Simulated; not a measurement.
## Band-structure calculation, with input and output: CrWSi

CrWSi (P4mm, 3 atoms in the cell), computed with DFT PBE, scalar-relativistic, plane waves, PAW, no spin polarisation.

The structure was made by a generator, so it may or may not be a known phase. Figures and captions count atoms from 1; the log counts them from 0 in places.

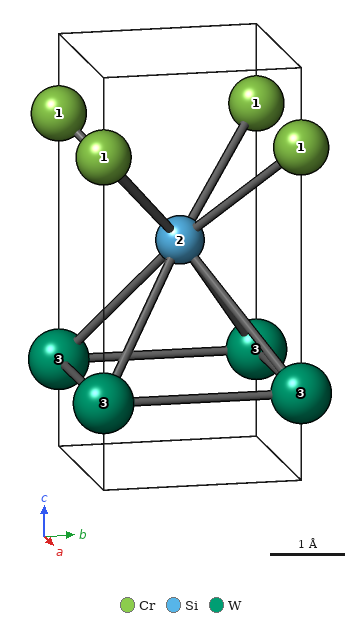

**Figure 1.** The input geometry (ball-and-stick view of the cell of the calculation, seen slightly off an axis; atoms are numbered from 1 in the order of the input).

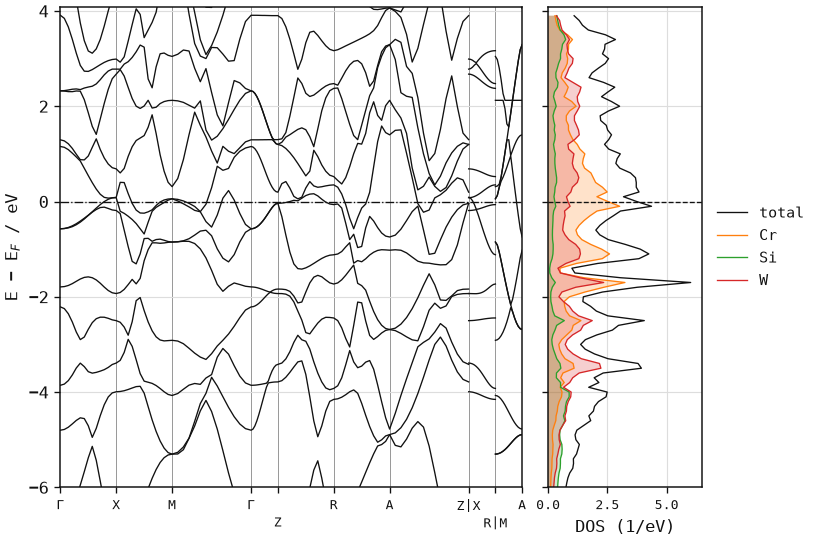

**Figure 2.** Band structure along Γ–X–M–Γ–Z–R–A–Z|X–R|M–A and density of states (projected on Löwdin-orthogonalised atomic shells), with energies from the Fermi level. Bands cross the Fermi level: a metal at this level of theory.

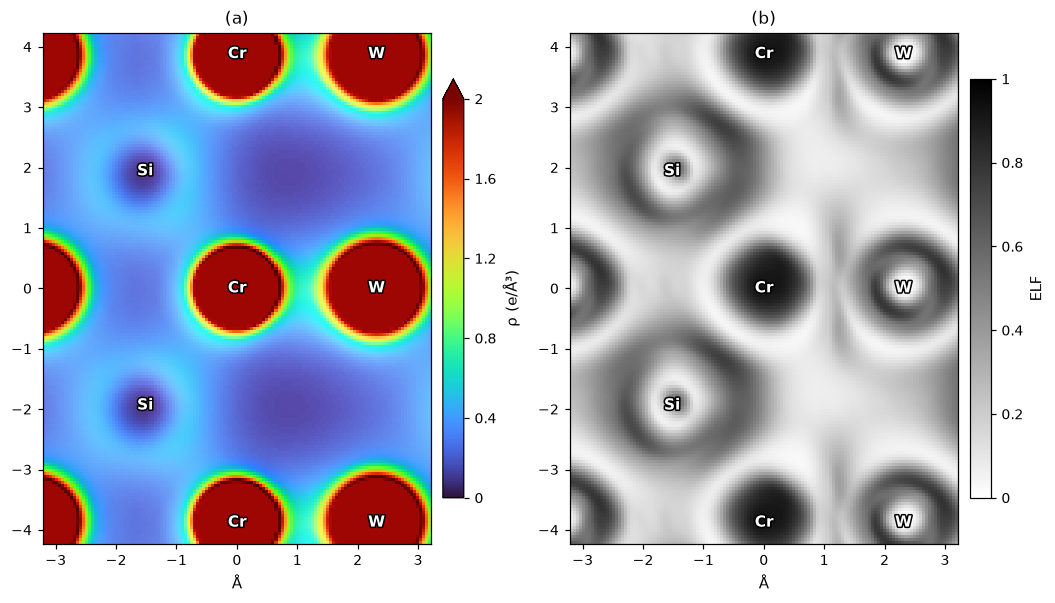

**Figure 3.** (a) valence pseudo-density; (b) ELF on the (11̄0) plane of the conventional cell. Cr–W (2.31 Å): ρ is about 0.73 e/Å³ halfway; the ELF is about 0.40 at the midpoint; no localised pair between them. Cr–Si (2.46 Å): ρ at the midpoint is about 0.38 e/Å³; the ELF is about 0.40 at the midpoint. Away from the nuclei the density in this plane falls to 0.09 e/Å³ at its lowest. The strong features right at Cr and W lie inside the PAW spheres (semicore, d or f shells) and say nothing about bonding. The fields are those of the smooth PAW valence density.

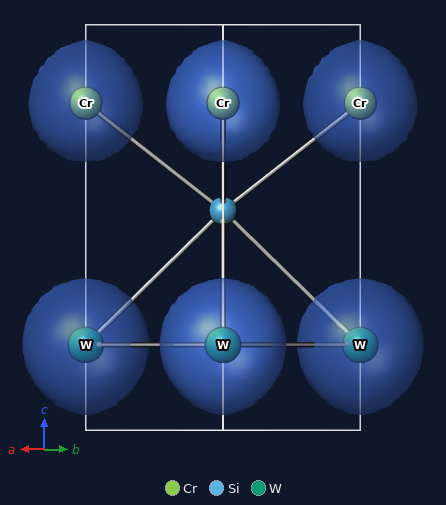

**Figure 4.** Isosurface of the valence charge density (pseudo) at 1 e/Å³ (blue), seen along [110]. Sticks mark near contacts. The outline is the cell set on symmetry axes. At this value the density breaks into separate islands; it holds about 60 % of the electrons treated as valence (semicore included). It is pinched off along the Cr–W (2.31 Å), Cr–Si (2.46 Å), Si–W (2.71 Å) and W–W (2.74 Å) contacts. On the grid the lowest density along these lines, outside the cores, is 0.71 e/Å³ (Cr–W, 2.31 Å), 0.38 e/Å³ (Cr–Si, 2.46 Å), 0.34 e/Å³ (Si–W, 2.71 Å) and 0.43 e/Å³ (W–W, 2.74 Å).

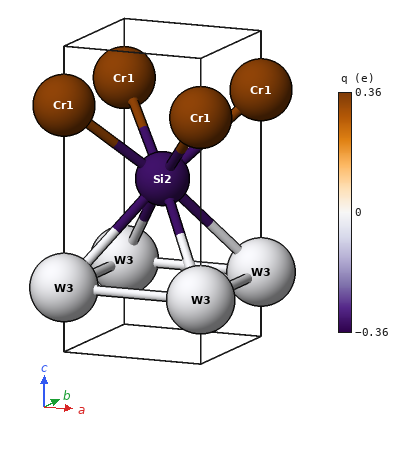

**Figure 5.** Bader charges, as the colour of each atom (ball-and-stick view of the cell of the calculation, seen slightly off an axis; atoms are numbered from 1 in the order of the input). By element: Cr +0.34, Si −0.32 and W −0.02 e.

These pictures come from the run below.

Input:
```yaml
crystal:
  lattice:
    - [2.7431827208, 0.0, 0.0]
    - [0.0, 2.7431827208, 0.0]
    - [0.0, 0.0, 5.7300915766]
  atoms:
    - { symbol: Cr, position: [0.0, 0.0, 0.8067685492] }
    - { symbol: Si, position: [0.5, 0.5, 0.5415787459] }
    - { symbol: W, position: [0.0, 0.0, 0.2106595] }
basis:
  ecutwfc: 420
kpoints:
  mp_grid: { grid: [16, 16, 8] }
  band_path:
    path:
      - [[0.0, 0.0, 0.0], [0.0, 0.5, 0.0], [0.5, 0.5, 0.0], [0.0, 0.0, 0.0], [0.0, 0.0, 0.5], [0.0, 0.5, 0.5], [0.5, 0.5, 0.5], [0.0, 0.0, 0.5]]
      - [[0.0, 0.5, 0.0], [0.0, 0.5, 0.5]]
      - [[0.5, 0.5, 0.0], [0.5, 0.5, 0.5]]
    npoints: 14
hamiltonian:
  xc: pbe
scf:
  occupations: { method: gaussian, width: 0.1 }
  n_extra_bands: 7
output:
  forces: true
  stress: true
  eigenvalues: true
  populations: true
  dos: { projected: true, de: 0.02, nscf_kmesh: { grid: [20, 20, 10] } }
  bader: true
  write_density: true
  write_potential: true
  elf: true
  volumetric_format: npy
```

Launched with:
```bash
dft run input.yaml --threads 1 --pin off --max-ram 2560MiB --backend cpu --events-out ev --progress --plain --runs-dir out
```

The program's output:
```
scf.n_extra_bands = 7 over 16 filled bands (N_el = 32.0): the run solves 23 bands
Engine: dft, x86_64-unknown-linux-gnu
Pseudopotentials: kind: paw
Pseudopotential: Cr, paw, valence charge 14, recommended cutoff 420 eV (normal), Cr.paw
Pseudopotential: Si, paw, valence charge 4, recommended cutoff 420 eV (normal), Si.paw
Pseudopotential: W, paw, valence charge 14, recommended cutoff 420 eV (normal), W.paw
Functional definition: PBE
  parameter kappa = 0.804
  parameter beta = 0.06672455060314922
  exchange = pbe_x(kappa = kappa, mu = beta*pi^2/3)
  correlation = pbe_c(beta = beta)
Crystal: 3 atoms, lattice volume = 43.119 Å³
Basis set: ecut = 420 eV, 863 PW (Γ), exchange–correlation on 40×40×80 points (8 copies of the dense FFT grid, shifted against one another)
Bands: 23, of which v1, the nominal top of the filled ones, is band 16 counted from 1 (15 counted from 0)
Symmetry: 8 space group operations
Space group: P4mm (ITA 99), of the structure as read, at distance tolerance 3.5e-5 Å
k-points: 225 of 2048 (time reversal used)
Non-local potential: Cr, projectors of the file, l = 0: 3, l = 1: 2, l = 2: 3, l = 3: 1
Non-local potential: Si, projectors of the file, l = 0: 2, l = 1: 2, l = 2: 2
Non-local potential: W, projectors of the file, l = 0: 3, l = 1: 2, l = 2: 2, l = 3: 1
PAW form: soft (Blöchl's): semilocal exchange-correlation on the pseudo side does not see the compensation charge
PAW one-centre angular grid: Cr, 590 points (default); XC on 64 Gauss nodes
PAW one-centre angular grid: Si, 110 points (default); XC on 64 Gauss nodes
PAW one-centre angular grid: W, 590 points (default); XC on 64 Gauss nodes
Initial density: superposition of atomic densities (neutral atoms: chi_scale 0, normalization atom), corrected by the library's trained network
Initial wavefunctions: pseudopotential atomic-orbital guess
Functional: x = pbe(κ = 0.804, μ = 0.2195149727645171), c = pbe(β = 0.06672455060314922)
SCF iter   1: F=—  HF=-14396.742876 eV  |F-HF|=—  |Δ(HF+E_count)|=         —  Δρ=1.61e-2  dr2=2.14e-1  ethr=1.77e-3  ⟨swp⟩=5.0  Hψ=25228  notcnv=0
preconditioner: auto → Kerker (q_TF=auto, 2.596 Å⁻¹)  [metal: Δε(μ)=0.001 eV  Ē_g=6.332 eV  σ=0.100 eV  W_gap=0.01  n_scr=16 (ndim 8)  ℏωp=22.6 eV  f_vac=0.000  D(μ)=3.41/eV (n_scr^D=38)]
SCF iter   2: F=—  HF=-14396.733877 eV  |F-HF|=—  |Δ(HF+E_count)|=   9.00e-3  Δρ=8.10e-3  dr2=6.12e-2  ethr=6.67e-4  ⟨swp⟩=1.0  Hψ=6975  notcnv=0  defer=1
SCF iter   3: F=—  HF=-14396.729355 eV  |F-HF|=—  |Δ(HF+E_count)|=   4.52e-3  Δρ=1.04e-3  dr2=8.43e-4  ethr=1.91e-4  ⟨swp⟩=1.0  Hψ=4839  notcnv=0  defer=1
SCF iter   4: F=—  HF=-14396.729238 eV  |F-HF|=—  |Δ(HF+E_count)|=   1.17e-4  Δρ=4.15e-4  dr2=7.36e-5  ethr=2.64e-6  ⟨swp⟩=2.3  Hψ=6062  notcnv=0  defer=1
SCF iter   5: F=—  HF=-14396.729248 eV  |F-HF|=—  |Δ(HF+E_count)|=   9.75e-6  Δρ=7.42e-5  dr2=3.16e-6  ethr=2.30e-7  ⟨swp⟩=2.0  Hψ=5984  notcnv=0  defer=1
SCF iter   6: F=—  HF=-14396.729248 eV  |F-HF|=—  |Δ(HF+E_count)|=   3.85e-7  Δρ=4.33e-5  dr2=4.60e-7  ethr=9.87e-9  ⟨swp⟩=2.1  Hψ=6644  notcnv=0  defer=1
SCF iter   7: F=-14396.729247 eV  HF=-14396.729248 eV  |F-HF|=2.92e-8  |Δ(HF+E_count)|=   1.46e-7  Δρ=8.72e-6  dr2=5.65e-8  ethr=3.13e-10  ⟨swp⟩=12.5  Hψ=32047  notcnv=0
SCF 1 converged in 7 iterations: F = -14396.729247 eV  dr2 = 5.65e-8
  greatest PAW one-centre occupation: 1.000 electrons in one spin orbital (limit 2), on the Cr atom at site 0 (counted from 0), in its partial waves of l = 0
NSCF: frozen V_eff on 129 k-points
NSCF: frozen V_eff on 396 k-points
SCF converged after 7 iterations
Free energy (F): -14396.729247 eV
Harris-Foulkes:  -14396.729248 eV  (|F-HF|=2.92e-8)
Internal energy: -14396.712148 eV  (E = F + TS)
E sigma→0 (E₀):  -14396.720698 eV
Entropy (-TS):   -0.017100 eV (-5.700 meV/atom)
Fermi energy:    16.967738 eV
--- Per-component energies (eV) ---
  E_band       = -289.769262
  E_kinetic    = 839.200931
  E_local      = -2467.204421  (includes V_loc(G=0)·N_el)
  E_nonlocal   = 108.178458
  E_hartree    = 1032.853473
  E_xc         = -462.622213
  E_vxc        = -464.955680  (∫ρ·V_xc dr)
  E_paw        = -10272.606276  (= ΣΔE_a)
  E_vpaw       = -370.698168  (= ΣTr[D̂ρ^β])
  E_aug_tail   = 0.000323  (compensation charges beyond the density's cutoff)
  E_ewald      = -3174.512422
  E_smearing   = -0.017100  (= −TS)
  E_closure    = 0.000000  (closes the sum)
  Σ components = -14396.729247   (vs F -14396.729247, Δ=0.00e0)
--- Forces (eV/Å), atoms counted from 1 ---
  atom   1  Cr    -0.00000000     0.00000000     0.00001027
  atom   2  Si     0.00000000    -0.00000000    -0.00020863
  atom   3  W     -0.00000000    -0.00000000     0.00000847
  max |Σ_I F_I| component: 1.90e-4 eV/Å
--- Stress (GPa, compression-positive) ---
       -0.002222       0.000000       0.000000
        0.000000      -0.002222       0.000000
        0.000000       0.000000       0.005491
  P = ⅓ Tr σ = 0.0003 GPa (0.003 kbar)
--- Band table (eV; the first three rows and the last of 225) ---
  k-point 0: bands = ["-56.9476", "-54.3621", "-25.8075", "-25.6375", "-25.6375", "-21.1979", "-20.8391", "-20.8391", "4.6200", "10.2517", "12.1667", "13.1096", "14.7553", "15.1749", "16.3951", "16.3951", "18.1230", "18.2624", "19.2910", "19.2910", "20.8773", "23.3551", "23.3551"]
  k-point 1: bands = ["-56.9476", "-54.3622", "-25.8067", "-25.6375", "-25.6375", "-21.1994", "-20.8391", "-20.8391", "4.6580", "10.0118", "12.4239", "13.1196", "14.8117", "15.1549", "16.4506", "16.4506", "17.9819", "18.2630", "19.1304", "19.1304", "20.8761", "23.5530", "23.5530"]
  k-point 2: bands = ["-56.9475", "-54.3622", "-25.8049", "-25.6374", "-25.6374", "-21.2030", "-20.8391", "-20.8391", "4.7546", "9.5607", "12.9259", "13.1443", "14.9493", "15.1062", "16.6060", "16.6060", "17.6435", "18.2644", "18.7528", "18.7528", "20.8733", "24.0243", "24.0243"]
  k-point 224: bands = ["-56.8295", "-54.3099", "-25.8524", "-25.8524", "-25.7429", "-21.6145", "-21.6145", "-21.0055", "10.6671", "12.0747", "12.0747", "12.1912", "14.2803", "14.2803", "15.9462", "16.2226", "18.3681", "19.0918", "20.2606", "20.2606", "21.0319", "21.0319", "22.4638"]
--- Löwdin populations: 3 sites ---
  site symbol       q [e]
     0     Cr     13.9144
     1     Si      4.0222
     2      W     13.8338
  spilling = 0.007175 (of n_electrons = 32.000000)
--- Bader charges: 3 sites ---
  site symbol  charge [e]  shift [e]
     0     Cr      0.3404     0.0013
     1     Si     -0.3236     0.0004
     2      W     -0.0168     0.0010
  estimated error of the sums over rays = 4.7e-4 e
```

File bader_charges.tsv:
```
# site	symbol	x_ang	y_ang	z_ang	partial_charge_e	electrons	volume_ang3	relative_density_drop	shared_charge_e	partial_wave_shift_e
# quadrature_error_electrons = 4.7e-4
0	Cr	0.0000	0.0000	4.6229	0.34037	23.65963	11.96	-	0.34037	0.00133
1	Si	1.3716	1.3716	3.1033	-0.32361	14.32361	13.47	-	-0.32361	0.00036
2	W	0.0000	0.0000	1.2071	-0.01676	74.01676	17.69	-	-0.01676	0.00097
```

File populations.tsv:
```
# site	symbol	l	j	q
# orbitals = lowdin
# n_electrons = 32.000000
# spilling = 0.007175
0	Cr	0_3S	-	1.984787
0	Cr	0_4S	-	0.570858
0	Cr	1_3P	-	5.982862
0	Cr	2_3D	-	5.375884
1	Si	0_3S	-	1.186642
1	Si	1_3P	-	2.835550
2	W	0_5S	-	1.949088
2	W	0_6S	-	0.768102
2	W	1_5P	-	5.979743
2	W	2_5D	-	5.136888
```

Summary:

- outcome: converged
- space group (tolerance 0.01 Å): P4mm (99)
- electrons treated: 32
- free energy: −14396.7292 eV
- Fermi energy: 16.968 eV
- gap on the k-point mesh: none (metallic)
- pressure: 0.00 GPa
- largest force (length of the vector): under 0.001 eV/Å
- hardware: 1 thread of Intel Xeon (Granite Rapids), 32 GiB of memory available, shared host
- wall time: 54 s
- peak memory: 0.57 GiB

The run has no spin polarisation, so a magnetic state may lie lower. Spin–orbit coupling is left out, which matters for W.
